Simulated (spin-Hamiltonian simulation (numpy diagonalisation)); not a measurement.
# EPR of Nb⁴⁺ as the crystal turns

Each point is a computed resonance of Nb⁴⁺ at 9.5 GHz for one direction of the field in the zy plane. Spin S = 1/2; g = 1.8947, 1.9252 and 1.9384 along x, y and z; A(⁹³Nb) = −429, −425 and −702 MHz along x, y and z.

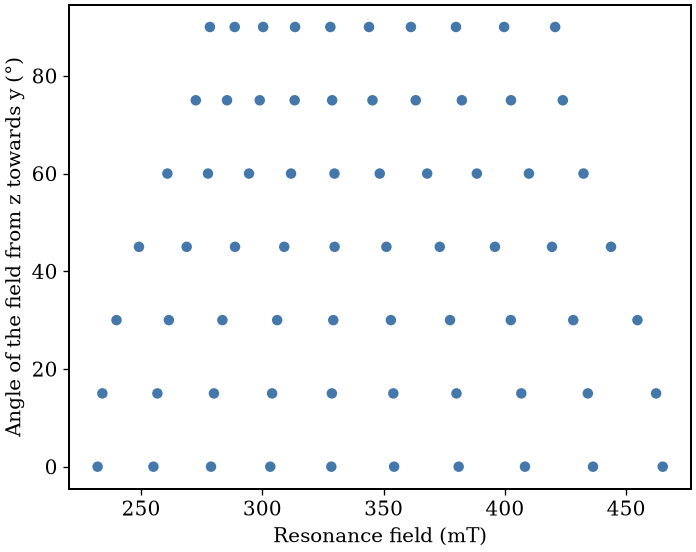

The ⁹³Nb nucleus, with spin 9/2, splits the resonance into ten. With the field along z the lines run from 232.1 to 465.1 mT, so |A| = g μ_B ΔB/h = 702 MHz for a mean step of 25.89 mT. With the field along y the lines run from 278.4 to 420.7 mT, so |A| = g μ_B ΔB/h = 426 MHz for a mean step of 15.81 mT.
